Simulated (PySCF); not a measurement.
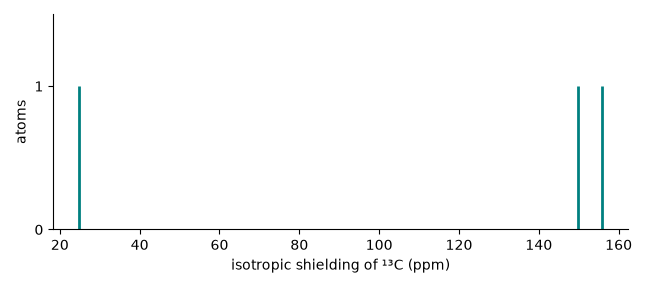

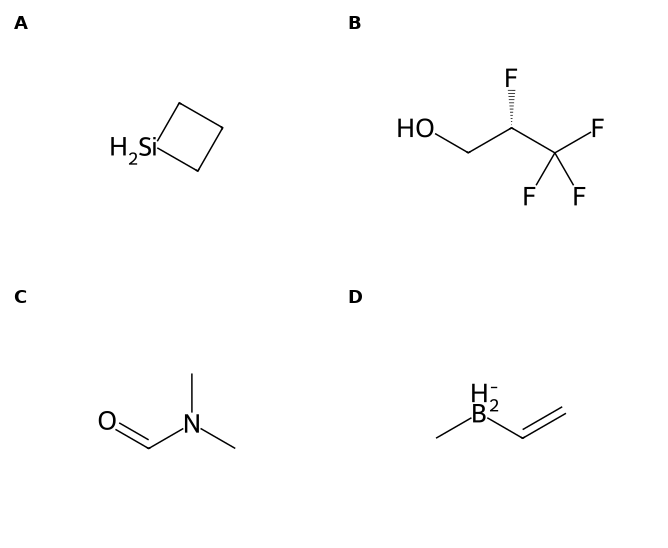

The sticks are computed shieldings of one of the molecules, for one fixed geometry (GFN2-xTB) with near-equal lines merged to their mean. Low shielding means a high chemical shift. Method: GIAO PBE0/pcSseg-1 NMR shielding, non-relativistic, gas phase (PySCF 2.14.0).

Match the spectrum to a structure.

Answer. C, `CN(C)C=O`. Its 3 C atoms give lines at 24.9, 149.8, 155.7 ppm.

The geometry is semi-empirical. Around Si such bond lengths and angles can be off by a tenth of an ångström or more and by several degrees, and values that hang on the shape move with them.

Time and hardware: 4 timed runs behind this (PBE0/pcSseg-1 NMR shielding; inputs of 12 atoms) needed 6.4 to 15 s of wall time each, on one thread (processor not recorded).
